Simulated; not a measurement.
Run report: GaBi₂B, Wannier-function calculation

System: GaBi₂B (4 atoms in the cell).
Method: DFT, PBE, plane waves, PAW.

The structure was built on a prototype by a generator; it need not be a known phase. The geometry comes from this level: r2SCAN.

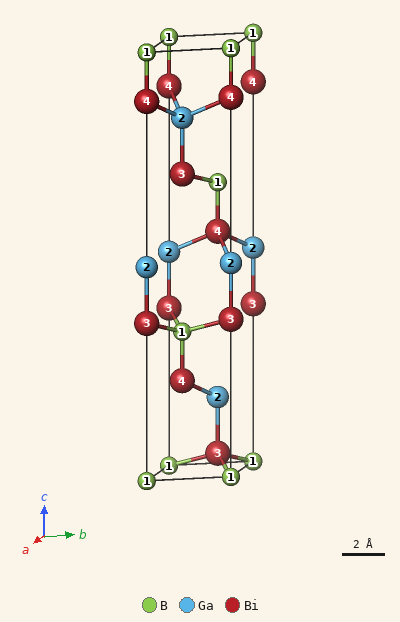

**Figure 1.** The input geometry (ball-and-stick view of the cell 3 times as large as that of the calculation, set on its symmetry axes, seen slightly off an axis; atoms are numbered from 1 in the order of the input). An atom can appear more than once, as a periodic image. Near neighbours in the periodic cell (some may lie outside the picture): B has 4 Bi at 2.39 to 2.52 Å; Ga has 4 Bi at 2.66 to 2.74 Å; Bi has 3 B at 2.52 Å and 1 Ga at 2.74 Å; Bi has 1 B at 2.39 Å and 3 Ga at 2.66 Å.

**Input file**
```yaml
crystal:
  lattice:
    - [2.0903709356, 1.2068762223, 6.9631155675]
    - [-2.0903709356, 1.2068762223, 6.9631155675]
    - [0.0, -2.4137524447, 6.9631155674]
  atoms:
    - { symbol: B, position: [0.999377061, -0.000622939, -0.000622939] }
    - { symbol: Ga, position: [0.4983583249, 0.4983583249, 0.4983583249] }
    - { symbol: Bi, position: [0.3671854812, 0.3671854812, 0.3671854812] }
    - { symbol: Bi, position: [0.8850791331, 0.8850791331, 0.8850791331] }
kpoints:
  mp_grid: { grid: [6, 6, 6] }
  band_path:
    path:
      - [[0.0, 0.0, 0.0], [-0.5, -0.5, -0.5], [-0.5, -0.186694178472, -0.813305821528]]
      - [[-0.186694178472, 0.186694178472, -0.5], [4.268331923424e-17, 7.343822773533e-18, -0.5], [0.0, 0.0, 0.0], [1.08580689366e-16, 0.343347089236, -0.343347089236]]
      - [[-0.343347089236, 3.820433475708e-17, -0.656652910764], [-0.5, 8.819266943823e-17, -0.5], [0.0, 0.0, 0.0]]
    npoints: 10
hamiltonian:
  xc: pbe
scf:
  occupations: { method: fermi_dirac, width: 0.02 }
  n_extra_bands: 6
output:
  forces: false
  stress: false
  eigenvalues: true
  wannier:
    kmesh: [6, 6, 6]
    projections: [{ species: B, l: s, shell: 2 }, { species: B, l: p, shell: 2 }]
    minimise: true
    write_hr: true
    conv_tol: 1.0e-08
    max_iter: 3
```

Machine: 4 threads of Arm Neoverse N1, 60 GiB of memory available, shared host.

Launched with:
```bash
dft run input.yaml --threads 4 --pin off --max-ram 3686MiB --backend cpu --events-out ev --progress --plain --runs-dir out
```

**The program's output**
```
Error: invalid value for `output.wannier.max_iter`: must be ≥ 5; got 3
```

**What the run reported**

- outcome: refused by the program
- space group (tolerance 0.01 Å): R3m (160)

**Diagnosis**

Some settings of this run were drawn to be unusual or wrong. The program refused the input: “invalid value for `output.wannier.max_iter`: must be ≥ 5; got 3”

Run time: the run behind this (4 atoms in its input) lasted 0.08 s of wall time on 4 threads of Arm Neoverse N1. The machine was shared with other jobs. The program was a development build.
